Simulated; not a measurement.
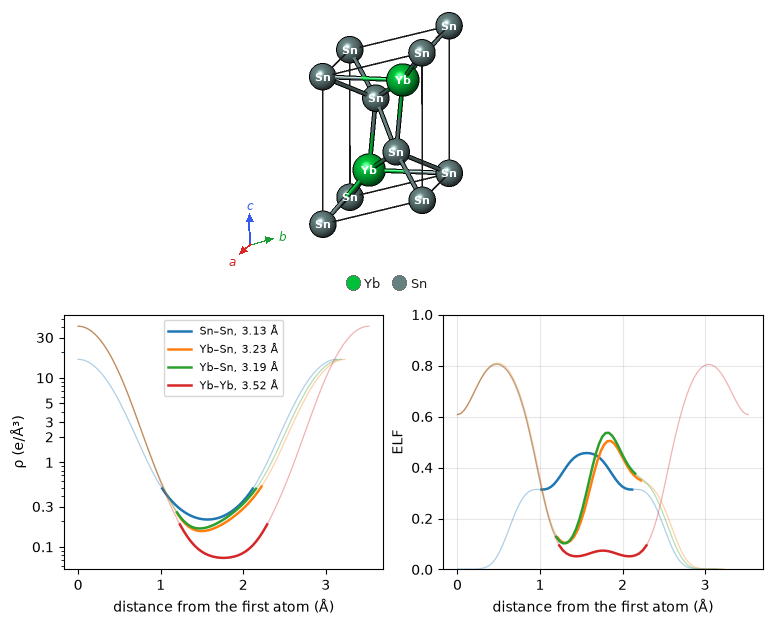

Yb₂Sn₃. Valence charge density (pseudo) and electron localisation function along straight lines between neighbouring atoms. Thin, pale parts lie inside the atomic spheres. The structure is drawn too.

Space group P-1; a cell that goes back to a database of computed crystals (as listed there, or changed since), not necessarily the ambient phase; a generated structure, not necessarily the stable one; changed on purpose from its base cell (volume × 0.97, shape and atoms relaxed); computed without spin polarisation; no Hubbard U on the f states and no spin–orbit coupling.

Method: DFT PBE, scalar-relativistic, plane waves, PAW.

Core electrons are frozen (PAW), and the valence fields are smoothed inside the atomic spheres.

> What can be read from the curves?

Sn–Sn (3.13 Å): ρ at the midpoint is about 0.21 e/Å³; the ELF is about 0.45 at the midpoint.
Yb–Sn (3.23 Å): ρ at the midpoint is about 0.16 e/Å³; the ELF peaks at about 0.50 in the valence shell of Sn, 1.4 Å from its nucleus, and drops to about 0.10 between the two atoms; no localised pair shows between them.
Yb–Sn (3.19 Å): ρ is about 0.17 e/Å³ halfway; the ELF peaks at about 0.55 in the valence shell of Sn, 1.4 Å from its nucleus, and drops to about 0.10 between the two atoms: no shared electron pair shows on this line.
Yb–Yb (3.52 Å): ρ is about 0.07 e/Å³ halfway; the ELF is about 0.05 at the midpoint: no localised pair shows between them.

Time and hardware: the PBE fixed-volume relaxation behind this (5 atoms in its input) needed 2.3 min of wall time on one thread of Intel Xeon 6975P-C (Granite Rapids), with a peak memory of 1 GiB. Launch command: `dft run input.yaml --threads 1 --pin off --max-ram 2560MiB --backend cpu --events-out ev --progress --plain --runs-dir out`. The host was shared with other jobs. The program was a development build.
